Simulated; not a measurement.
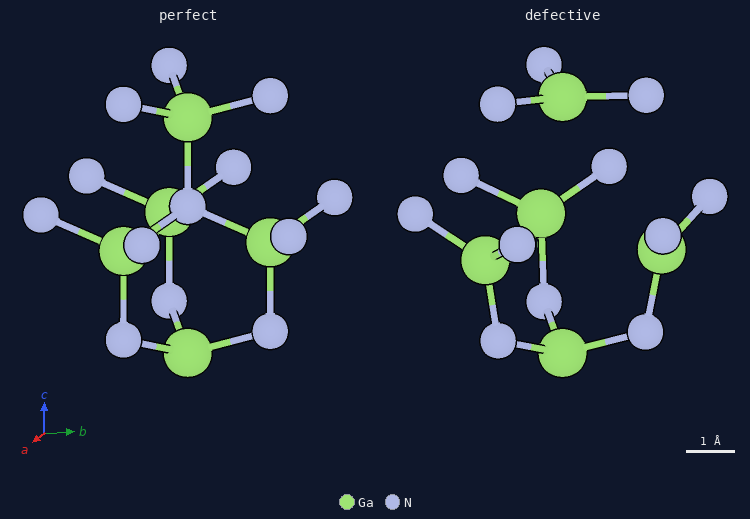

Left: perfect GaN. Right: the same region with one point defect, after relaxing the atoms in a supercell of 96 sites. Style: ball-and-stick. Shown: the atoms within 3.3 Å of one point, slightly off an axis.

Level of theory: DFT, PBEsol, PAW, plane waves. Set-up: plane-wave cutoff 420 eV; k-point mesh 1 × 1 × 1; mesh shifted by (0.25, 0.25, 0.25); collinear spin. Fermi-Dirac smearing of 0.01 eV. A uniform background neutralises the charged cell. The axes drawn are those of the host's conventional cell.

### Which defect is it?

A nitrogen atom is taken out (a vacancy).

The charge state of the cell is +3.

### How does the lattice respond?

Around the empty N site the host had 4 Ga at 1.94 to 1.96 Å; after relaxation the nearest atoms are 4 Ga at 2.32 to 2.41 Å. Of the host's atoms, a gallium atom moves furthest from its site, by 0.45 Å. The cell ends without a net magnetic moment.

Limits of the set-up: the cell is charged, on a uniform background, and energies carry no finite-size correction.

Time and hardware: the PBEsol relaxation behind this (95 atoms in its input) needed 18 s (wall time) on one NVIDIA GB300 GPU, with 8 threads of Arm Neoverse V2. The machine was shared, and the program was a development build.
